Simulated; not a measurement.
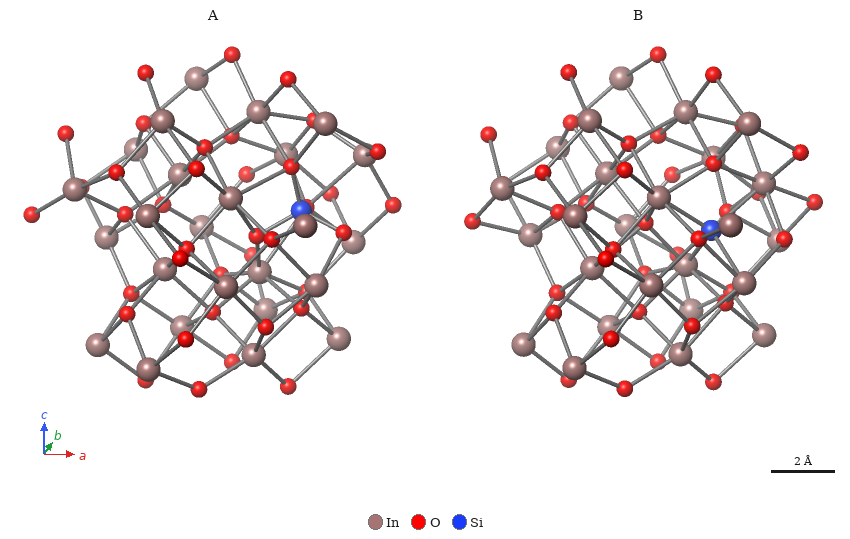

Two geometries of a defect cell of composition In$_{32}$O$_{48}$Si (cell charge +1), drawn at one scale. One is the start of a relaxation, the other its converged end. The picture is a ball-and-stick view of the atoms within 5.8 Å of the atom that moves most (axes of the cell of the calculation (origin shifted)), seen slightly off an axis.

Method: DFT, PBEsol, PAW, plane waves. Settings: plane-wave cutoff 420 eV; k-point mesh 1 × 1 × 1; mesh shifted by (0.25, 0.25, 0.25); collinear spin; atoms relaxed in a fixed cell; force threshold 0.03 eV/Å; at most 80 steps.

Which of the two is the end point?

Structure A is the relaxed one. Over 18 geometry steps the energy falls by 7.185 eV per cell of the calculation. The largest force component goes from 4.3 to 0.029 eV/Å. An O atom moves most: 1.38 Å roughly along [3 −1 −1]. By element the largest moves are O 1.38 Å, In 1.30 Å, Si 0.85 Å. The cell stays as it was. Near-neighbour distances that change, for instance: In–O 2.167 → 3.446 Å, In–O 2.281 → 3.110 Å, In–O 2.167 → 2.910 Å, O–Si 2.381 → 1.650 Å. New bonds form, among them: O–Si (2.24 → 1.66 Å), O–Si (2.27 → 1.64 Å), O–Si (2.36 → 1.66 Å), O–Si (2.38 → 1.65 Å). Bonds break, among them: In–O (2.17 → 2.91 Å), In–O (2.17 → 3.45 Å), In–O (2.18 → 2.85 Å), In–O (2.28 → 3.11 Å). Bond angles that change, for instance: O–In–O 97.5° → 132.9°, O–In–O 113.1° → 77.8°, In–O–In 124.5° → 159.8°. The program noted that the starting moments weren't kept.

Limits of the set-up: the cell is charged, on a uniform background, and energies carry no finite-size correction.

Time and hardware: the PBEsol relaxation behind this (81 atoms in its input) needed 60 s of wall time on one NVIDIA H100 GPU, with 4 threads of AMD EPYC 7R13. The command was `dft run in.yaml --threads 4 --pin off --max-ram 61750MiB --runs-dir r --events-out ev --progress --plain --backend cuda --devices 0, --max-vram 37GiB`. The host was shared, so the time is rough. The program was a development build.
